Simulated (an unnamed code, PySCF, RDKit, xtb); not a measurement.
# CHBO2: from the formula to a structure

Task: start from the formula CHBO2, draw up candidate structures, narrow them down in stages, and characterise the one that lies lowest at 298.15 K.

Plan: many cheap relaxations first (GFN2-xTB), then density-functional screening, relaxation at r2SCAN-D4/def2-SVP, vibrations and a final energy. The numbers are computed, not measured.

4 further runs of the same task are left out: 4 set aside as unsound or not needed.

## Step 1: Possible bonding patterns

A program enumerates the bonding patterns with one Lewis structure each (two rings at most, one unusual centre or charged pair), with their diastereomers. O–O, O–halogen and N–halogen bonds and N–N–N chains are not drawn. That gives 20 candidates.

c005 O=C=BO; c014 B1O[C]O1 (triplet); c070 O1B2OC12; c258 O=C1BO1; c290 [CH]OB=O; c295 OC1=BO1; c324 O=[B-]=[C+]O; c372 O=BC=O; c375 O1[BH-]2O[C+]12; c404 [B]C(=O)O (triplet); c409 [B]OC=O; c497 [B]OC=O (triplet); c575 b1o[cH-][o+]1; c579 O[B-]1=[C+]O1; c652 O=[BH-][C+]=O; c681 O=[b-]1[cH+]o1; c689 [B]C(=O)O; c752 [CH]OB=O (triplet); c940 B=[O+][C-]=O; c985 B1O[C]O1.

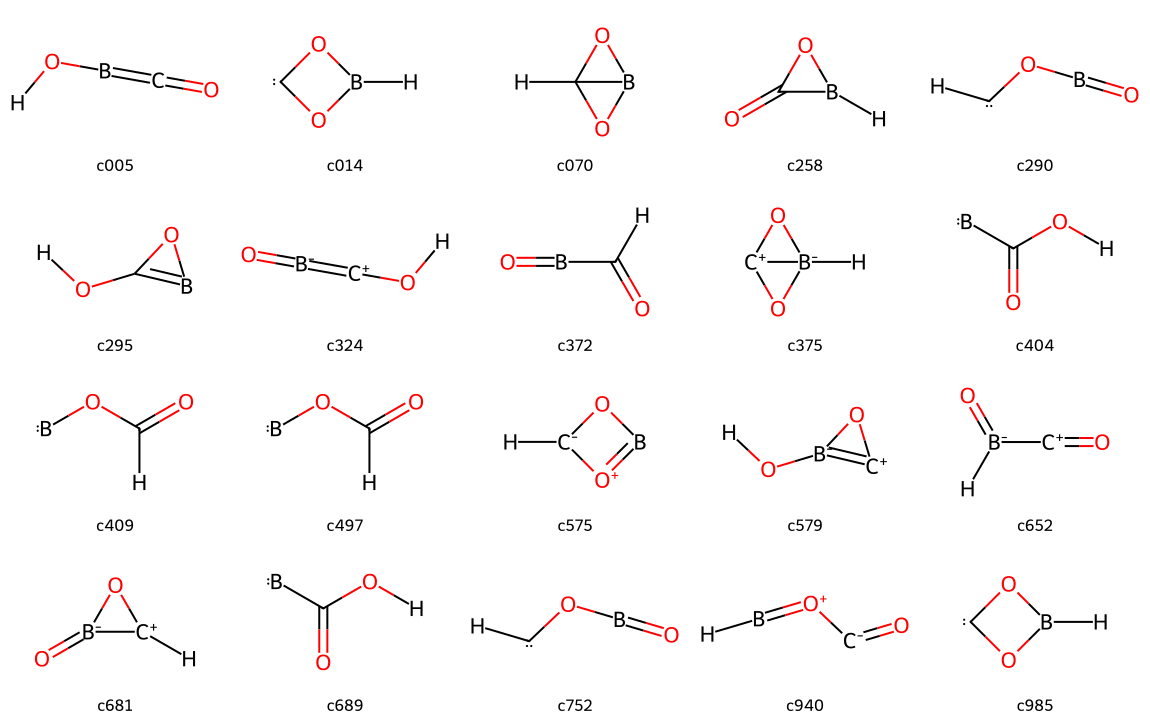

Structural formulas of the candidates.

Candidates are built by distance geometry, with a force field where one applies, in up to four conformers (letters a to d). 12 starts with atoms placed at random are added, to find patterns that the rules miss.

Q: Predict the outcome of this search (final energies at CCSD(T)/def2-TZVPP).

| quantity | value |
| --- | --- |
| lowest structure found | O=BC=O, singlet, Cs |
| next finalist | O1[BH-]2O[C+]12, singlet, 33.7 kcal/mol higher in G |
| share at equilibrium, among the finalists | 100.0 % |
| harmonic wavenumbers, lowest and highest (r2SCAN-D4/def2-SVP) | 176 and 2876 cm⁻¹ |
| rotational constants, same geometry | 2.027, 0.1452, 0.1355 cm⁻¹ |
| dipole moment (PBE0/def2-TZVPD) | 2.60 D |
| HOMO energy (PBE0/def2-TZVPD) | -8.67 eV |
| LUMO energy (PBE0/def2-TZVPD) | -3.16 eV |
| HOMO–LUMO gap (PBE0/def2-TZVPD) | 5.51 eV |
| lowest excitation (TD-CAM-B3LYP/def2-SVPD) | 3.23 eV (f = 0.000) |
| strongest of the states computed, same level | 6.88 eV (f = 0.054) |
| lowest triplet excitation, same level, Tamm-Dancoff | 2.52 eV |
| vertical ionisation energy | 11.25 eV |
| vertical electron affinity | 0.86 eV |
| vertical triplet less singlet | +2.42 eV |

The lowest structure found is `O=BC=O`. The margin of 33.7 kcal/mol over the next finalist is beyond the usual error of the last level; it says nothing of structures that weren't ranked. GFN2-xTB, HF/STO-3G, r2SCAN-D4/def2-SVP, r2SCAN-D4/def2-SVP, relaxed, HF/def2-TZVPP and MP2/def2-TZVPP already put its bonding pattern lowest among the structures in one piece. A candidate that fell apart on refinement lay below the next finalist; fragments are not ranked, and their entropy would favour them further. Lowest found is not proven lowest: the search is finite, and each finalist counts with one conformer.

One program was a development build of the unnamed code.
